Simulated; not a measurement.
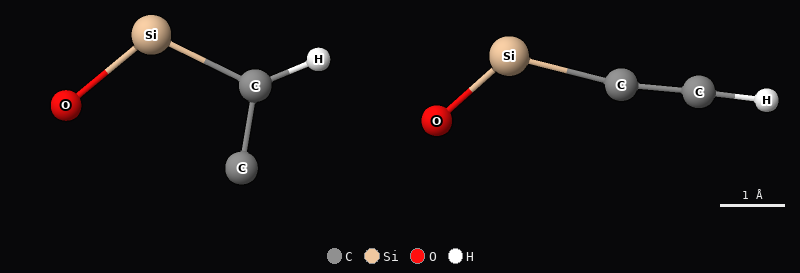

Two geometries of C$_{2}$HOSi (multiplicity 2), drawn at one scale. One is the start of a relaxation, the other its converged end. A ball-and-stick model, seen face on.

The calculation used UKS PBE-D4/def2-SVP. (force threshold 0.03 eV/Å; at most 250 steps)

Which of the two is the end point?

Answer. The right one is the relaxed one. After 16 geometry steps the energy has fallen by 218.9 kJ/mol. Largest force component: 4.9 eV/Å at the start, 0.016 eV/Å at the end. The atom that moves furthest after the best rigid fit is a C atom (1.36 Å). Largest moves by element: C 1.36 Å, H 1.00 Å, Si 0.75 Å, O 0.52 Å. Among the contacts that change: C–Si 1.829 → 3.056 Å, C–Si 2.548 → 1.833 Å, O–Si 1.770 → 1.565 Å, C–C 1.324 → 1.233 Å. New bonds form, among them: C–Si (2.55 → 1.83 Å). Bonds break, among them: C–Si (1.83 → 3.06 Å). Bond angles that change, for instance: C–C–H 121.8° → 178.2°.

Timing: the run behind this (5 atoms in its input) took 20 s on 2 threads of Intel Xeon 6975P-C. Command: `dft run in.yaml --threads 2 --pin off --events-out ev --progress --plain --max-ram 4352MiB`. The host was shared, and the program was a development build.
